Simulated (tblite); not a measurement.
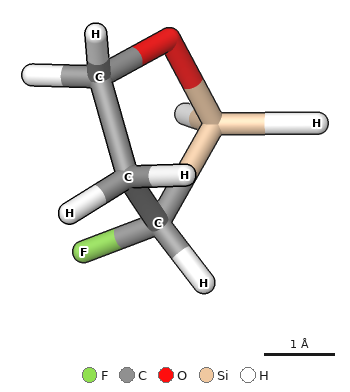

C3H7FOSi, before the relaxation. A stick model, seen from a free direction.

The calculation used GFN2-xTB geometry optimisation, gas phase in tblite 0.8.0.

```xyz
13

F     0.0184   -0.9694   -1.8078
C     0.0647   -1.0566   -0.4592
C    -1.0903   -0.2713    0.1510
C    -0.6652    1.2178    0.1553
O     0.6973    1.3022    0.6392
Si    1.5436   -0.0846    0.1789
H     0.0575   -2.1137   -0.1720
H    -2.0169   -0.3963   -0.4196
H    -1.2740   -0.6009    1.1806
H    -0.7276    1.6516   -0.8346
H    -1.3069    1.7946    0.8304
H     2.5519    0.2298   -0.8609
H     2.1429   -0.7028    1.4008
```

What does the optimiser find from here?

The largest moves after the best rigid fit, 0.10 Å, are those of H11 and H13. Largest moves by element: H 0.10 Å, O 0.07 Å, Si 0.06 Å, F 0.05 Å, C 0.03 Å. Some distances before and after: O5–Si6 1.689 → 1.631 Å, C2–Si6 1.881 → 1.927 Å, F1–C2 1.352 → 1.393 Å, Si6–H13 1.495 → 1.456 Å. Among the angles between lasting bonds that change: C4–O5–Si6 109.4° → 115.2°, Si6–C2–H7 114.5° → 118.5°, H12–Si6–H13 112.9° → 116.8°. The energy falls by 0.186 eV in 41 geometry steps.

Step by step:

```csv
step,"E − E(0), eV"
0,0.0000
1,-0.1237
2,-0.1610
3,-0.1667
4,-0.1721
5,-0.1743
6,-0.1764
7,-0.1782
8,-0.1799
9,-0.1809
10,-0.1816
12,-0.1828
13,-0.1832
15,-0.1837
17,-0.1841
18,-0.1843
20,-0.1847
21,-0.1850
23,-0.1854
25,-0.1855
26,-0.1856
28,-0.1857
30,-0.1858
31,-0.1858
33,-0.1859
34,-0.1859
36,-0.1860
38,-0.1861
39,-0.1861
41,-0.1861
```

Final geometry:

```xyz
13

F     0.0352   -1.0149   -1.8237
C     0.0711   -1.0581   -0.4323
C    -1.1003   -0.2624    0.1305
C    -0.6591    1.2017    0.1845
O     0.6955    1.2605    0.5792
Si    1.5860   -0.0534    0.2062
H     0.0027   -2.1171   -0.1769
H    -1.9974   -0.3795   -0.4775
H    -1.3009   -0.6187    1.1415
H    -0.7571    1.6638   -0.8031
H    -1.2419    1.7798    0.9058
H     2.5149    0.2057   -0.8828
H     2.1468   -0.6071    1.4308
```

The end point in the same view:

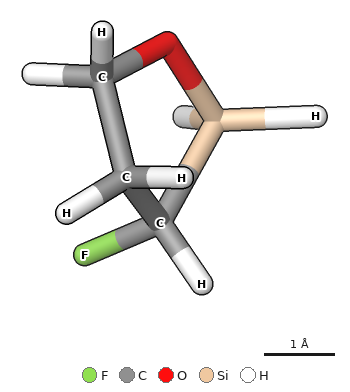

The GFN2-xTB geometry optimisation behind this (13 atoms in its input) took 0.2 s of wall time on one thread of Arm Neoverse V1, with a peak memory of 0.17 GiB. The host was shared, so the time is rough.
